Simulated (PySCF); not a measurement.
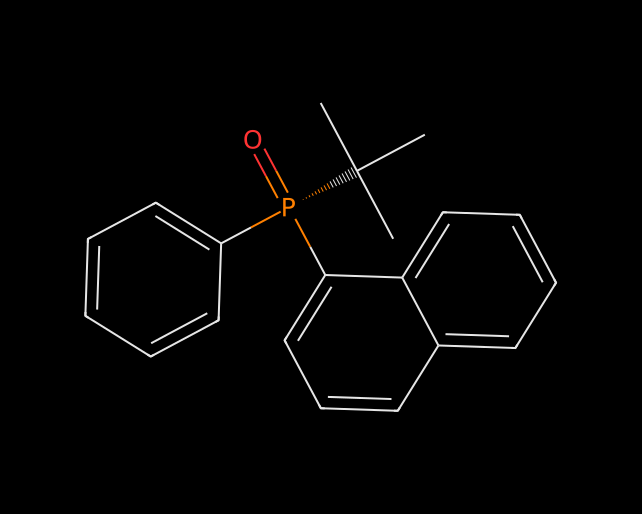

Structural formula above. The geometry was computed by an optimisation with GFN2-xTB. No frequency run is at hand to confirm it as a minimum.

Describe the 3D structure.

It has 43 atoms: 20 carbon, 21 hydrogen, 1 oxygen and 1 phosphorus (C₂₀H₂₁OP). Its SMILES string is `CC(C)(C)[P@@](=O)(c1ccccc1)c1cccc2ccccc12`. Independent rings (smallest set): 3 of 6 members, 3 of them aromatic. This geometry has C1 symmetry.

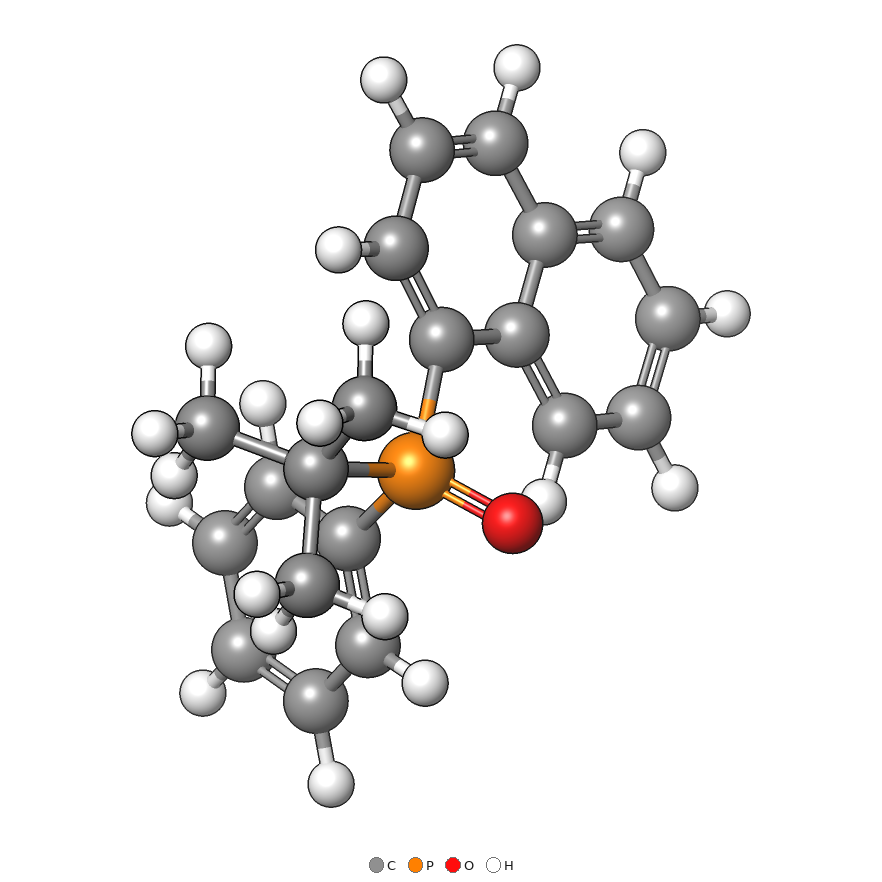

Time and hardware: the KT3/pcSseg-1 NMR shielding run behind this (43 atoms in its input) needed 2.1 min of wall time on one thread of Arm Neoverse N1, with a peak memory of 0.72 GiB. The host was shared with other jobs.
